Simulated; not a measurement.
**Energy and gradient calculation, with input and output: ZrO**

System: ZrO, multiplicity 3, SMILES [O][Zr].
Method: RPBE/ANO-RCC-VDZP, ROKS, dispersion D3(BJ)-ATM, sfX2C.

The geometry is that of the parent species in another charge or spin state. Figures and captions count atoms from 1; the log counts them from 0 in places.

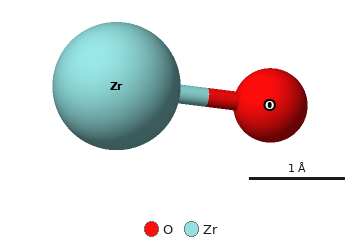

Figure 1. The structure as given in the input (ball-and-stick view, seen at a tilt). Sticks mark near contacts.

### Summary

```csv
quantity,value
outcome,converged
total energy,−3673.540032 hartree
SCF energy,−3673.530434 hartree
dispersion energy,−0.009597 hartree
basis functions,57
largest force,1.310 eV/Å
⟨S²⟩,2.000
SCF solution under orbital rotations,stable
HOMO (either spin),−2.56 eV
LUMO (either spin),−2.39 eV
dipole moment,3.80 D
hardware,"1 thread of Intel Xeon @ 2.90GHz (Ice Lake), 128 GiB of memory available, shared host"
wall time,15 s
peak memory,0.2 GiB
```

### The input
```yaml
crystal:
  periodic: [false, false, false]
  atoms:
    - {symbol: O, position_ang: [0.000000, 0.000000, 0.000000]}
    - {symbol: Zr, position_ang: [0.000000, 0.000000, 1.711600]}
basis:
  gaussian:
    orbitals: ANO-RCC-VDZP.json
magnetization:
  spin_polarized: false
  initial_magnetization: 2
hamiltonian:
  xc: {name: RPBE}
  dispersion: d3bjatm
  pseudopotentials:
    relativity: scalar
output:
  forces: true
  orbitals: {seedname: orbitals}
```

Launched with:
```bash
dft run in.yaml --threads 1 --pin off --max-ram 2610MiB --events-out events.jsonl --progress --plain --runs-dir runs
```

### Log
```
Functional definition: RPBE
  name "RPBE"
  parameter kappa = 0.804
  parameter beta = 0.06672455060314922
  exchange = rpbe_x(kappa = kappa, mu = beta*pi^2/3)
  correlation = pbe_c(beta = beta)
715 factors; their error is unknown
mean field evaluation 1: about -99949.0170 eV, gradient 7.6e1 eV
mean field evaluation 2: about -99707.2692 eV, gradient 2.5e2 eV
mean field evaluation 4: about -99960.7209 eV, gradient 2.3e1 eV
mean field evaluation 8: about -99961.8996 eV, gradient 3.6e-1 eV
mean field evaluation 16: about -99948.9748 eV, gradient 7.6e1 eV
mean field evaluation 32: about -99960.3098 eV, gradient 4.3e-1 eV
mean field evaluation 64: about -99961.0793 eV, gradient 6.4e0 eV
mean field evaluation 96: about -99877.4738 eV, gradient 1.0e2 eV
mean field -99961.85548434 eV, -3673.5304324702 hartree, gradient 2.0e-5 eV, S^2 2.000000; 8 other end points of the search recorded, 0 dependent functions left out
the calculation of the forces begins
reference -99961.85552750 eV, -3673.5304340562 hartree; 25, 23 occupied and 32, 34 virtual orbitals, 715 factors
Total energy: -99962.11668818 eV, -3673.5400315344 hartree
Relativity: scalar
Atom 0 at     0.000000     0.000000     0.000000 Å, force     0.000000     0.000000    -1.310006 eV/Å
Atom 1 at     0.000000     0.000000     1.711600 Å, force    -0.000000    -0.000000     1.310006 eV/Å
Dipole moment:    -0.000000     0.000000     0.790644 e Å
```

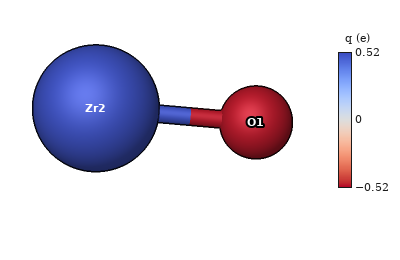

Figure 2. Mulliken charges, as the colour of each atom (ball-and-stick view, seen at a tilt; atoms are numbered from 1 in the order of the input). By element: O −0.50 and Zr +0.50 e.
